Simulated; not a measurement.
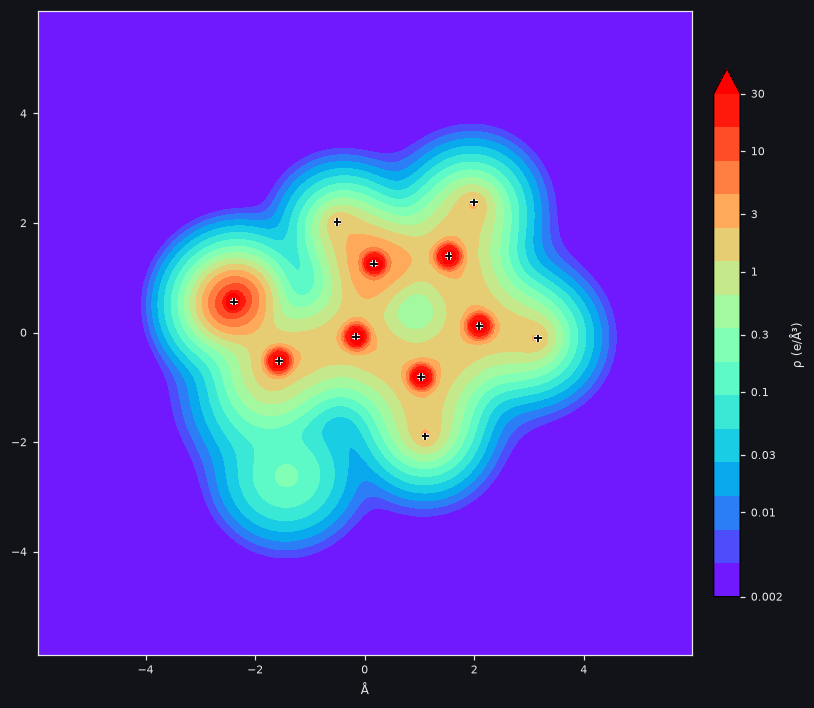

The electron density on a plane through atoms (crosses mark nuclei in the plane).

Level of theory: isolated molecule in a Gaussian basis; Kohn-Sham density functional theory, functional PBE0.

Candidates:
A. C9H8BiF3NO2 (charge +1)
B. CH4O2Zn
C. CH6GeO4

Which candidate gave the map?

Answer. Candidate A: C9H8BiF3NO2 on the plane of atoms C8, C9 and H23, which holds C, F, N and H. C–F (1.36 Å): ρ at the midpoint is about 2.2 e/Å³, with its minimum of 1.7 e/Å³ about 0.5 Å from C. C–N (1.36 Å): ρ is about 2.3 e/Å³ halfway, with its minimum of 2.1 e/Å³ about 0.5 Å from C.

Run times: 3 timed runs behind this (inputs of 8 to 24 atoms) took 6.6 to 11 s of wall time each, on 2 to 8 threads of various AMD EPYC and Arm Neoverse processors. The hosts were shared with other jobs. The program was a development build.
